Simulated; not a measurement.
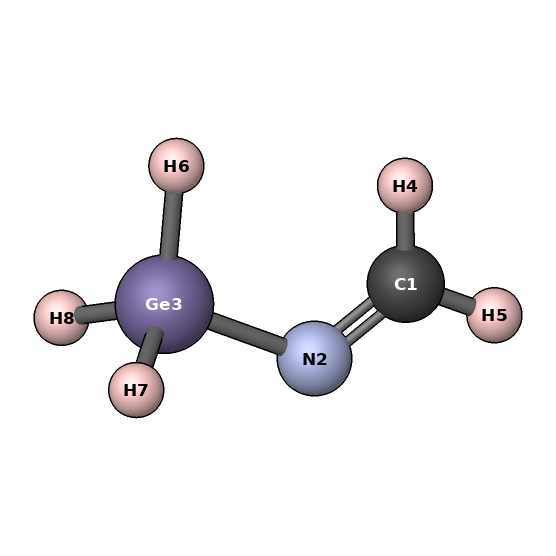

The questions are on Mulliken charges. The computed structure is the end point of a PBE0-D4/def2-TZVP optimisation. No frequency run is at hand to confirm it as a minimum. Properties computed with RKS PBE0-D4/def2-TZVP.

List the Mulliken charges.

```tsv
atom	value (e)
C1	−0.11
N2	−0.29
Ge3	0.19
H4	0.10
H5	0.12
H6	−0.02
H7	0.00
H8	0.00
```

Mulliken values depend strongly on the basis set and can even reverse the polarity of a bond.

Run time: the PBE0-D4/def2-TZVP relaxation behind this (8 atoms in its input) took 53 s of wall time on 2 threads of Arm Neoverse V2. The host was shared, so the time is rough. The program was a development build.
